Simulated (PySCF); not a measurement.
**NMR shielding calculation of C₆H₁₄GeO**

- system: C₆H₁₄GeO
- method: GIAO CAM-B3LYP/6-31G* NMR shielding, non-relativistic, gas phase (PySCF 2.14.0)

The geometry comes from this level: GFN2-xTB. Figures and captions count atoms from 1; the log counts them from 0 in places.

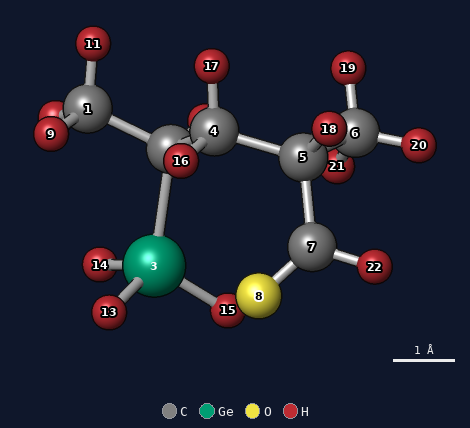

Figure 1. The input geometry (ball-and-stick view, seen at a tilt; atoms are numbered from 1 in the order of the input). Sticks mark near contacts.

Key numbers:

```csv
quantity,value
outcome,converged
total energy,−2388.917177 hartree
HOMO,−8.53 eV
LUMO,0.73 eV
dipole moment,3.52 D
"isotropic shielding, C",−0.1 to 184.0 ppm
"isotropic shielding, Ge",1691.9 ppm
"isotropic shielding, O",−264.1 ppm
"isotropic shielding, H",22.5 to 31.5 ppm
hardware,"1 CPU thread, shared host"
wall time,39 s
peak memory,0.94 GiB
```

Remarks:

Spin–orbit coupling is left out, which matters for the heavy atoms.

The input:
```
{"job": {"xc": "CAM-B3LYP", "basis": "6-31G*", "kind": "nmr", "pop": false}, "charge": 0, "multiplicity": 1}
C      2.411628     0.595302     0.320770
C      0.964928     0.112901     0.408927
Ge     0.976604    -1.875490     0.215660
C      0.131720     0.890106    -0.608056
C     -1.386713     0.688877    -0.568451
C     -1.993032     0.784732     0.836210
C     -1.802748    -0.622666    -1.161669
O     -1.061539    -1.512296    -1.473530
H      2.822441     0.388843    -0.666707
H      3.030386     0.087413     1.058237
H      2.478811     1.669048     0.498526
H      0.601451     0.347519     1.414268
H      1.433968    -2.357246    -1.115162
H      2.021781    -2.353296     1.202800
H     -0.271555    -2.579140     0.647437
H      0.477303     0.628183    -1.612124
H      0.329426     1.958233    -0.463977
H     -1.848789     1.470561    -1.186450
H     -1.678202     1.709499     1.313289
H     -3.079547     0.774332     0.782611
H     -1.670978    -0.054268     1.448928
H     -2.897755    -0.731762    -1.292389
```

The first line tells a small driver script what to run in PySCF; the rest is the geometry in Å.

Launched with:
```bash
OMP_NUM_THREADS=1 python <driver script> task.json out
```

Output:
```
coarse grid: 78288 points
cycle   1  E = -2388.7674114612  dE =  4.749e-01  |g| = 8.688e-01  |ddm| = 4.059e+00
cycle   2  E = -2388.5663101103  dE =  2.011e-01  |g| = 1.384e+00  |ddm| = 1.846e+00
cycle   3  E = -2388.9137836344  dE = -3.475e-01  |g| = 1.360e-01  |ddm| = 1.264e+00
cycle   4  E = -2388.9167271454  dE = -2.944e-03  |g| = 5.623e-02  |ddm| = 1.315e-01
cycle   5  E = -2388.9172396944  dE = -5.125e-04  |g| = 7.935e-03  |ddm| = 5.280e-02
cycle   6  E = -2388.9172542920  dE = -1.460e-05  |g| = 3.305e-03  |ddm| = 1.140e-02
cycle   7  E = -2388.9172570748  dE = -2.783e-06  |g| = 8.860e-04  |ddm| = 4.707e-03
final grid: 166704 points
cycle   8  E = -2388.9171771366  dE = -1.013e-07  |g| = 9.618e-04  |ddm| = 2.450e-03
cycle   9  E = -2388.9171769277  dE =  2.090e-07  |g| = 1.482e-03  |ddm| = 1.731e-03
cycle  10  E = -2388.9171773417  dE = -4.140e-07  |g| = 1.147e-04  |ddm| = 1.149e-03
cycle  11  E = -2388.9171773451  dE = -3.366e-09  |g| = 4.376e-05  |ddm| = 1.151e-04
cycle  12  E = -2388.9171773456  dE = -5.866e-10  |g| = 1.079e-05  |ddm| = 9.417e-05
```

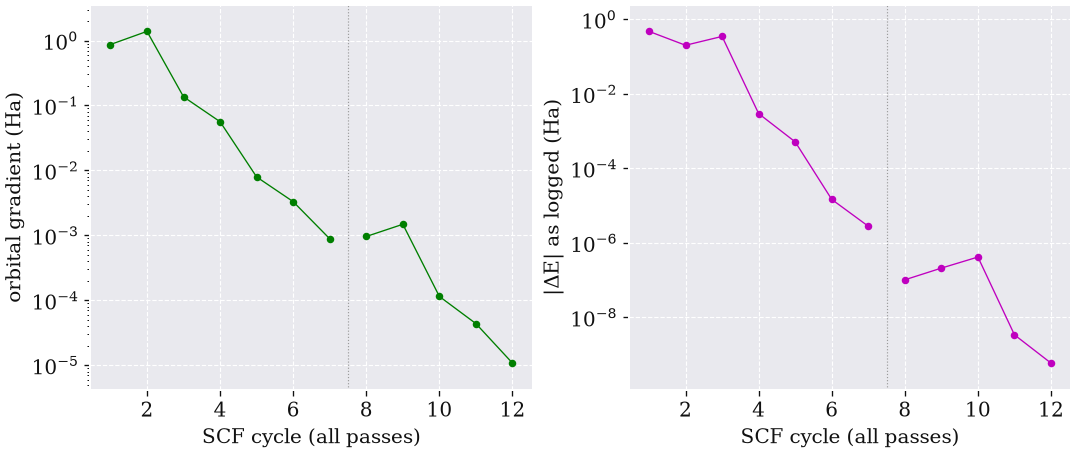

Figure 2. Convergence of the self-consistent field: orbital gradient and size of the energy change against the SCF cycle. The dotted line marks the change from a coarse to the final integration grid. The first 7 cycles use a coarse grid, the final grid takes over at cycle 8, and the field converges after 12 cycles in all.

```
converged SCF energy = -2388.9171773456

GIAO shielding tensors (ppm)
atom      isotropic    diamagn.    paramagn.     s11        s22        s33       span
  0 C      171.801     246.700     -74.899    152.515    168.995    193.893     41.378
  1 C      176.091     240.415     -64.324    168.944    177.530    181.799     12.854
  2 Ge    1691.927    2759.320   -1067.394   1628.690   1635.420   1811.670    182.980
  3 C      159.265     245.510     -86.245    144.371    159.873    173.550     29.179
  4 C      151.271     245.112     -93.841    128.561    153.078    172.175     43.614
  5 C      183.974     248.696     -64.721    177.311    183.047    191.565     14.255
  6 C       -0.080     249.694    -249.775    -88.730    -19.461    107.950    196.680
  7 O     -264.115     401.313    -665.428   -798.804   -367.872    374.331   1173.135
  8 H       31.237      30.510       0.728     27.348     29.577     36.787      9.439
  9 H       30.945      30.015       0.929     25.642     29.653     37.538     11.896
 10 H       31.457      30.496       0.961     26.802     29.303     38.266     11.464
 11 H       31.174      32.340      -1.166     26.773     30.637     36.114      9.341
 12 H       28.438      31.004      -2.566     22.363     23.119     39.833     17.470
 13 H       28.907      30.537      -1.630     21.668     24.235     40.816     19.148
 14 H       28.866      31.516      -2.651     21.876     25.244     39.477     17.601
 15 H       30.285      32.663      -2.378     27.418     29.446     33.992      6.574
 16 H       30.951      32.399      -1.448     25.513     31.085     36.255     10.741
 17 H       29.923      30.613      -0.690     24.699     29.594     35.476     10.777
 18 H       31.340      30.916       0.424     27.109     30.000     36.910      9.800
 19 H       31.123      30.318       0.805     26.943     28.320     38.105     11.161
 20 H       31.384      32.115      -0.731     25.877     32.858     35.418      9.540
 21 H       22.505      27.322      -4.818     20.041     20.881     26.593      6.552
```

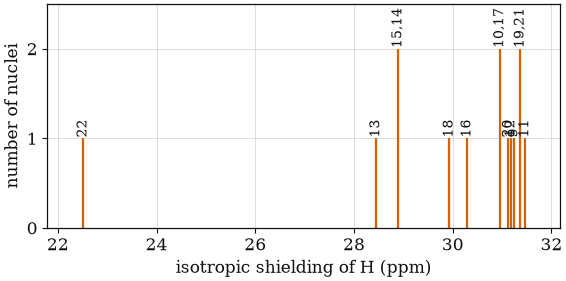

Figure 3. Isotropic shieldings of the hydrogen nuclei in this fixed geometry, labelled by atom number; shielding grows to the right, so chemical shift grows to the left. The least shielded is H22 (22.5 ppm), the most shielded H11 (31.5 ppm).

Hardware: one thread of Arm Neoverse V1. The machine was shared with other jobs.
